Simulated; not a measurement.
# Geometry relaxation, with input and output: CH7NOSi (charge +1) (part 1 of 2)

CH7NOSi, charge +1, multiplicity 2, computed with r2SCAN/def2-SVP, UKS.

The geometry comes from this level: PBE0-D4/def2-TZVP. Figures and captions count atoms from 1; the log counts them from 0 in places.

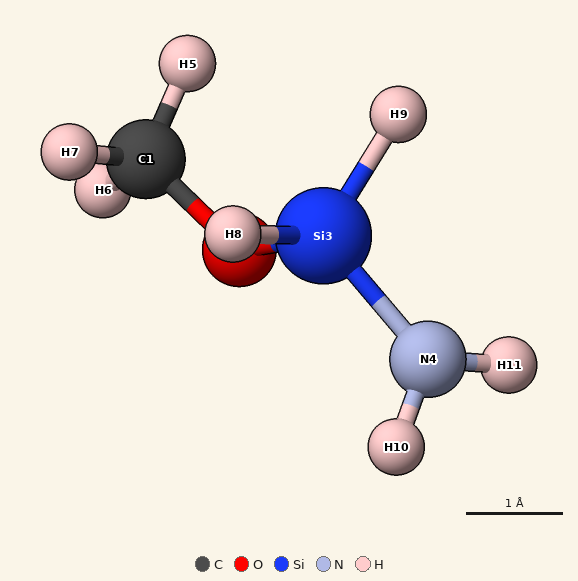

Fig. 1: The input geometry (ball-and-stick view, seen at a tilt; atoms are numbered from 1 in the order of the input).

The input
```yaml
crystal:
  periodic: [false, false, false]
  atoms:
    - symbol: C
      position_ang: [-0.655300, 1.711900, 0.500200]
    - symbol: O
      position_ang: [-0.610600, 0.508700, -0.227100]
    - symbol: Si
      position_ang: [0.533800, -0.642700, 0.054300]
    - symbol: N
      position_ang: [0.344700, -2.006900, -0.943700]
    - symbol: H
      position_ang: [0.258400, 2.302900, 0.362300]
    - symbol: H
      position_ang: [-1.501500, 2.301200, 0.142400]
    - symbol: H
      position_ang: [-0.790700, 1.531800, 1.573800]
    - symbol: H
      position_ang: [0.421900, -1.079900, 1.472300]
    - symbol: H
      position_ang: [1.874600, -0.055000, -0.212100]
    - symbol: H
      position_ang: [-0.403400, -2.661100, -0.783300]
    - symbol: H
      position_ang: [0.593600, -1.968000, -1.918400]
basis:
  gaussian:
    orbitals: def2-SVP
total_charge: 1
magnetization:
  spin_polarized: true
  initial_magnetization: 1
hamiltonian:
  xc: {name: r2SCAN}
relax: {}
```

Hardware: 1 thread of AMD EPYC (Zen 5), 24 GiB of memory available, shared host.

Launched with:
```bash
dft run input.yaml --threads 1 --pin off --max-ram 3480MiB --events-out events.jsonl --progress --plain --runs-dir runs
```

Log
```
The last accepted step is kept in runs//last_step.txt (removed where the run ends without a failure and the disk answers)
Functional definition: r2SCAN
  name "r2SCAN"
  parameter k0 = 0.174
  parameter k1 = 0.065
  parameter a1 = 4.9479
  exchange = r2scan_x(k0 = k0, k1 = k1, a1 = a1)
  correlation = r2scan_c
1075 factors; their error is unknown
mean field evaluation 1: about -12526.6157 eV, gradient 7.0e1 eV
mean field evaluation 2: about -12427.2310 eV, gradient 1.5e2 eV
mean field evaluation 4: about -12539.0793 eV, gradient 4.5e1 eV
mean field evaluation 8: about -12547.0871 eV, gradient 1.4e1 eV
mean field evaluation 16: about -12548.2444 eV, gradient 2.2e-1 eV
mean field evaluation 32: about -12548.0303 eV, gradient 7.2e-1 eV
mean field -12548.24643279 eV, -461.1395508982 hartree, gradient 1.6e-5 eV, S^2 0.756044; 5 other end points of the search recorded, 0 dependent functions left out
the calculation of the forces begins
reference -12548.24644390 eV, -461.1395513062 hartree; 21, 20 occupied and 74, 75 virtual orbitals, 1075 factors
relax step   1: F+E_penalty+E_count = -12548.24643279 eV  Δ(F+E_penalty+E_count) = +0.000e0 eV  max|allowed force component| = 2.092e0 eV/Å  Δτ_max = 0.0000 Å  (149 SCF iters, accepted)
these checks for a lower state are left out or cut short: starts, cluster_reference, orbital_swaps, neighbouring_geometries, increment
1075 factors; their error is unknown
mean field -12548.49202557 eV, -461.1485762662 hartree, gradient 5.3e-5 eV, S^2 0.756572; 1 other end points of the search recorded, 0 dependent functions left out
[... from here on the field's lines of each further geometry are left out, up to the last ...]
relax step   2: F+E_penalty+E_count = -12548.49202557 eV  Δ(F+E_penalty+E_count) = -2.456e-1 eV  max|allowed force component| = 1.207e0 eV/Å  Δτ_max = 0.1941 Å  (90 SCF iters, accepted)
relax step   3: F+E_penalty+E_count = -12548.56248240 eV  Δ(F+E_penalty+E_count) = -7.046e-2 eV  max|allowed force component| = 1.323e0 eV/Å  Δτ_max = 0.1948 Å  (91 SCF iters, accepted)
relax step   4: F+E_penalty+E_count = -12548.67021796 eV  Δ(F+E_penalty+E_count) = -1.077e-1 eV  max|allowed force component| = 4.008e-1 eV/Å  Δτ_max = 0.2000 Å  (79 SCF iters, accepted)
relax step   5: F+E_penalty+E_count = -12548.72893064 eV  Δ(F+E_penalty+E_count) = -5.871e-2 eV  max|allowed force component| = 3.150e-1 eV/Å  Δτ_max = 0.1999 Å  (42 SCF iters, accepted)
relax step   6: F+E_penalty+E_count = -12548.75684803 eV  Δ(F+E_penalty+E_count) = -2.792e-2 eV  max|allowed force component| = 8.303e-1 eV/Å  Δτ_max = 0.1939 Å  (42 SCF iters, accepted)
relax step   7: F+E_penalty+E_count = -12548.78336243 eV  Δ(F+E_penalty+E_count) = -2.651e-2 eV  max|allowed force component| = 4.394e-1 eV/Å  Δτ_max = 0.0517 Å  (37 SCF iters, accepted)
relax step   8: F+E_penalty+E_count = -12548.80113438 eV  Δ(F+E_penalty+E_count) = -1.777e-2 eV  max|allowed force component| = 9.347e-2 eV/Å  Δτ_max = 0.0925 Å  (37 SCF iters, accepted)
relax step   9: F+E_penalty+E_count = -12548.81451185 eV  Δ(F+E_penalty+E_count) = -1.338e-2 eV  max|allowed force component| = 1.920e-1 eV/Å  Δτ_max = 0.1474 Å  (39 SCF iters, accepted)
relax step  10: F+E_penalty+E_count = -12548.82511097 eV  Δ(F+E_penalty+E_count) = -1.060e-2 eV  max|allowed force component| = 3.893e-1 eV/Å  Δτ_max = 0.1512 Å  (37 SCF iters, accepted)
relax step  11: F+E_penalty+E_count = -12548.83489835 eV  Δ(F+E_penalty+E_count) = -9.787e-3 eV  max|allowed force component| = 8.474e-1 eV/Å  Δτ_max = 0.1936 Å  (37 SCF iters, accepted)
relax step  12: F+E_penalty+E_count = -12548.87278102 eV  Δ(F+E_penalty+E_count) = -3.788e-2 eV  max|allowed force component| = 1.902e-1 eV/Å  Δτ_max = 0.1999 Å  (37 SCF iters, accepted)
relax step  13: F+E_penalty+E_count = -12548.87244485 eV  Δ(F+E_penalty+E_count) = +3.362e-4 eV  max|allowed force component| = 5.139e-1 eV/Å  Δτ_max = 0.1957 Å  (36 SCF iters, rejected (line search))
relax step  14: F+E_penalty+E_count = -12548.88403400 eV  Δ(F+E_penalty+E_count) = -1.125e-2 eV  max|allowed force component| = 1.042e-1 eV/Å  Δτ_max = 0.0978 Å  (35 SCF iters, accepted)
relax step  15: F+E_penalty+E_count = -12548.89146758 eV  Δ(F+E_penalty+E_count) = -7.434e-3 eV  max|allowed force component| = 1.562e-1 eV/Å  Δτ_max = 0.0972 Å  (36 SCF iters, accepted)
relax step  16: F+E_penalty+E_count = -12548.89429748 eV  Δ(F+E_penalty+E_count) = -2.830e-3 eV  max|allowed force component| = 1.442e-1 eV/Å  Δτ_max = 0.0834 Å  (36 SCF iters, accepted)
relax step  17: F+E_penalty+E_count = -12548.88831091 eV  Δ(F+E_penalty+E_count) = +5.987e-3 eV  max|allowed force component| = 2.603e-1 eV/Å  Δτ_max = 0.1231 Å  (35 SCF iters, rejected (line search))
relax step  18: F+E_penalty+E_count = -12548.89687532 eV  Δ(F+E_penalty+E_count) = -2.578e-3 eV  max|allowed force component| = 2.528e-2 eV/Å  Δτ_max = 0.0575 Å  (36 SCF iters, accepted)
relax step  19: F+E_penalty+E_count = -12548.89749727 eV  Δ(F+E_penalty+E_count) = -6.220e-4 eV  max|allowed force component| = 4.552e-2 eV/Å  Δτ_max = 0.0523 Å  (35 SCF iters, accepted)
relax step  20: F+E_penalty+E_count = -12548.89776907 eV  Δ(F+E_penalty+E_count) = -2.718e-4 eV  max|allowed force component| = 3.950e-2 eV/Å  Δτ_max = 0.0341 Å  (35 SCF iters, accepted)
relax step  21: F+E_penalty+E_count = -12548.89788946 eV  Δ(F+E_penalty+E_count) = -1.204e-4 eV  max|allowed force component| = 1.484e-2 eV/Å  Δτ_max = 0.0118 Å  (37 SCF iters, accepted)
the calculation of the forces begins
reference -12548.89791387 eV, -461.1634923862 hartree; 21, 20 occupied and 74, 75 virtual orbitals, 1075 factors
relax step  22: F+E_penalty+E_count = -12548.89790252 eV  Δ(F+E_penalty+E_count) = -1.306e-5 eV  max|allowed force component| = 4.841e-3 eV/Å  Δτ_max = 0.0030 Å  (28 SCF iters, accepted)
1075 factors; their error is unknown
mean field evaluation 256: about -12547.9773 eV, gradient 5.9e0 eV
```

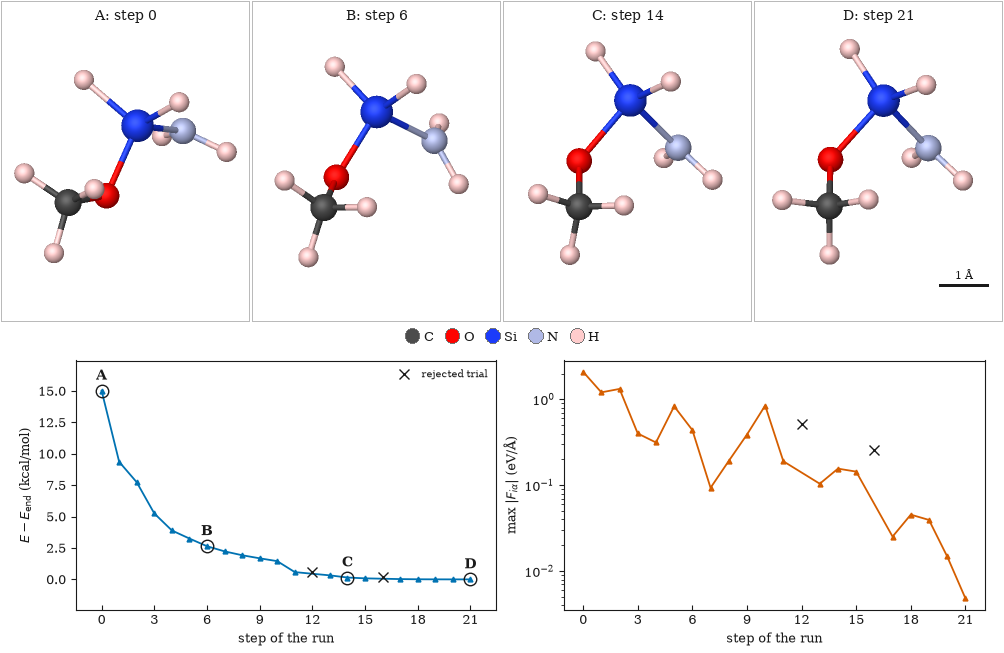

Fig. 2: Frames of the relaxation (ball-and-stick view, seen at a tilt) above the curves, on which the letters mark them (the first geometry is step 0 here and step 1 in the log).

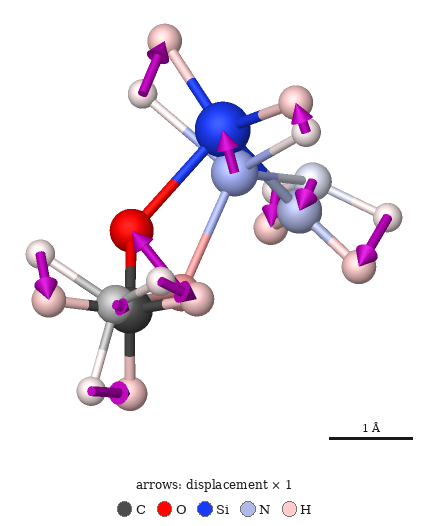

Fig. 3: Start (faint) and end (solid) with the displacements as pink arrows, at true length (ball-and-stick view, seen at a tilt). The two geometries are laid on each other by the best rigid fit. O2 moves most after the best rigid fit: 0.96 Å. Largest moves by element: O 0.96 Å, H 0.88 Å, Si 0.54 Å, N 0.48 Å, C 0.24 Å. Among the contacts that change: Si3–N4 1.701 → 1.787 Å, O2–Si3 1.648 → 1.685 Å, Si3–H9 1.488 → 1.469 Å, N4–H10 1.007 → 1.025 Å. Among the angles that change: O2–Si3–N4 112.5° → 94.5°, H8–Si3–H9 110.8° → 120.2°, C1–O2–Si3 122.1° → 131.5°. The energy falls by 15.0 kcal/mol in 21 geometry steps. The largest force component goes from 2.1 to 0.0048 eV/Å. The line search rejected the trial steps at points 12, 16 (counted from 0) and went back. (Atoms are counted from 1 in the order of the input.)

```
mean field -12548.89790252 eV, -461.1634919690 hartree, gradient 2.8e-5 eV, S^2 0.757600; 3 other end points of the search recorded, 0 dependent functions left out
the calculation of the forces begins
reference -12548.89791387 eV, -461.1634923862 hartree; 21, 20 occupied and 74, 75 virtual orbitals, 1075 factors
Total energy: -12548.89791387 eV, -461.1634923862 hartree
Atom 0 at    -0.774954     1.497100     0.445005 Å, force     0.000023    -0.000613    -0.004841 eV/Å
Atom 1 at     0.257591     0.810806    -0.234537 Å, force    -0.001954     0.003436     0.001755 eV/Å
Atom 2 at     1.088951    -0.607046     0.137699 Å, force    -0.000614    -0.001533     0.001700 eV/Å
Atom 3 at     0.021865    -1.656428    -0.839456 Å, force     0.002105    -0.000334    -0.004013 eV/Å
Atom 4 at    -0.410886     2.532565     0.594981 Å, force    -0.000300    -0.000590     0.000630 eV/Å
Atom 5 at    -1.660801     1.562690    -0.206338 Å, force     0.001414    -0.000136     0.001604 eV/Å
Atom 6 at    -1.017038     1.046486     1.419577 Å, force     0.000353    -0.000297     0.001124 eV/Å
Atom 7 at     0.946830    -0.998294     1.553809 Å, force    -0.000151     0.000533    -0.000471 eV/Å
Atom 8 at     2.419216    -0.552950    -0.482842 Å, force    -0.000493    -0.000675     0.000088 eV/Å
Atom 9 at    -0.883151    -2.002448    -0.503520 Å, force     0.000801     0.001422     0.001459 eV/Å
Atom 10 at     0.077878    -1.689581    -1.863677 Å, force    -0.001185    -0.001211     0.000964 eV/Å
Dipole moment:    -0.301863    -0.390335    -0.078578 e Å
```

Trajectory as extended XYZ (Å, eV, eV/Å), 19 of the 22 frames kept, from step=1 to step=22
```
11
Properties=species:S:1:pos:R:3:forces:R:3 step=1 energy=-12548.24643
C    -0.6553    1.7119    0.5002   -0.9261   0.2227  -0.1826
O    -0.6106    0.5087   -0.2271   -0.5474   1.0118  -0.2843
Si    0.5338   -0.6427    0.0543    2.0925  -0.0301   0.8637
N     0.3447   -2.0069   -0.9437   -0.7226  -0.2221  -0.1575
H     0.2584    2.3029    0.3623    0.5538  -0.0708  -0.0093
H    -1.5015    2.3012    0.1424   -0.2594   0.0066  -0.0651
H    -0.7907    1.5318    1.5738    0.0620  -0.0561   0.4091
H     0.4219   -1.0799    1.4723   -0.1052  -0.1105   0.1192
H     1.8746   -0.0550   -0.2121   -0.1425   0.1846  -0.0421
H    -0.4034   -2.6611   -0.7833   -0.5341  -0.6149   0.0601
H     0.5936   -1.9680   -1.9184    0.5291  -0.3212  -0.7112
11
Properties=species:S:1:pos:R:3:forces:R:3 step=2 energy=-12548.49203
C    -0.6851    1.7306    0.5233   -0.2975   0.0422  -0.0314
O    -0.5458    0.5621   -0.2592   -0.2650   0.5249  -0.0761
Si    0.6025   -0.6156    0.0188    0.8841   0.0244   0.5713
N     0.2752   -2.0144   -0.9447    0.0977  -0.0662  -1.2072
H     0.2514    2.3221    0.4621    0.0280  -0.0278   0.0331
H    -1.5344    2.3096    0.1424   -0.0303  -0.0320  -0.0304
H    -0.8548    1.4958    1.5919    0.0181  -0.0232   0.0259
H     0.4513   -1.0582    1.4395    0.0120  -0.0497  -0.0183
H     1.9287   -0.0188   -0.2820   -0.0703  -0.0990  -0.1009
H    -0.5160   -2.6367   -0.7750   -0.0788  -0.1023  -0.0461
H     0.6926   -2.1335   -1.8965   -0.2982  -0.1912   0.8802
11
Properties=species:S:1:pos:R:3:forces:R:3 step=3 energy=-12548.56248
C    -0.7140    1.7471    0.5451    0.0527  -0.0861   0.0386
O    -0.4781    0.6199   -0.2837    0.1203   0.0442   0.1402
Si    0.6622   -0.5910   -0.0030   -0.0932   0.2572   0.1502
N     0.2067   -1.9833   -0.9692    0.9929  -0.4454  -1.2957
H     0.2130    2.3668    0.5557   -0.2127  -0.0123   0.0163
H    -1.5677    2.3050    0.1401    0.0495  -0.0162  -0.0019
H    -0.9177    1.4582    1.5988    0.0007   0.0022  -0.1552
H     0.4994   -1.0524    1.4122    0.0680  -0.0158  -0.0591
H     1.9915   -0.0506   -0.3701   -0.0135  -0.1680  -0.0659
H    -0.6042   -2.5840   -0.7851    0.0245   0.1016  -0.0905
H     0.7745   -2.2928   -1.8200   -0.9892   0.3386   1.3230
11
Properties=species:S:1:pos:R:3:forces:R:3 step=5 energy=-12548.72893
C    -0.7696    1.7136    0.5532   -0.0241  -0.0197   0.0373
O    -0.2475    0.7036   -0.2968    0.3071  -0.2702   0.0877
Si    0.8144   -0.5535   -0.0211   -0.2966   0.3150   0.2511
N     0.1700   -1.9502   -0.9002   -0.1364   0.0353  -0.1638
H     0.0399    2.4381    0.7858   -0.1051  -0.0565  -0.0362
H    -1.5853    2.2133    0.0183   -0.0060   0.0373   0.0148
H    -1.1372    1.3025    1.5123    0.0341  -0.0148  -0.0739
H     0.7679   -1.0388    1.3933    0.0557   0.0911  -0.0031
H     2.1473   -0.1892   -0.5421    0.0419  -0.1112  -0.0980
H    -0.8135   -2.2489   -0.8443    0.1449   0.0678   0.0071
H     0.6791   -2.4476   -1.6375   -0.0154  -0.0741  -0.0229
```

Run time: the run behind this (11 atoms in its input) took 83 s of wall time on one thread of AMD EPYC 9B45 (Zen 5). The machine was shared, and the program was a development build.
